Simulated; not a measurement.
# States layer by layer in S/Pt(100)

The density of states of S/Pt(100), projected onto the atoms of each layer (PBE, 6 × 6 k-points in the plane). Symbols along the top name the layers, the dashed line is the Fermi level. The brightest or darkest 1 % of values share one colour.

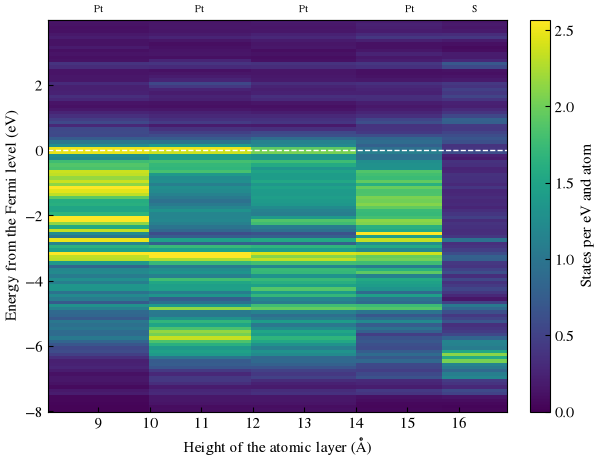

Within 1 eV of the Fermi level the Pt layer at 9.0 Å has the most states, 1.41 per eV and atom, and the S layer at 16.3 Å (one atom a cell, where full layers have four) the fewest, 0.45. There is one S atom to 30.7 Å² of surface. S sits on the upper face alone, in hollows; whether it would rather sit elsewhere isn't told here. The lower face is bare. Spin–orbit coupling is left out.

Values given without a source come from calculations.

Cost of the run (relaxation of atoms and DOS, PBE, Pt16S, 17 atoms, k-mesh 6×6×1, cutoff 420 eV): 4.2 min of wall time on 4 threads of Arm Neoverse V1, shared host.
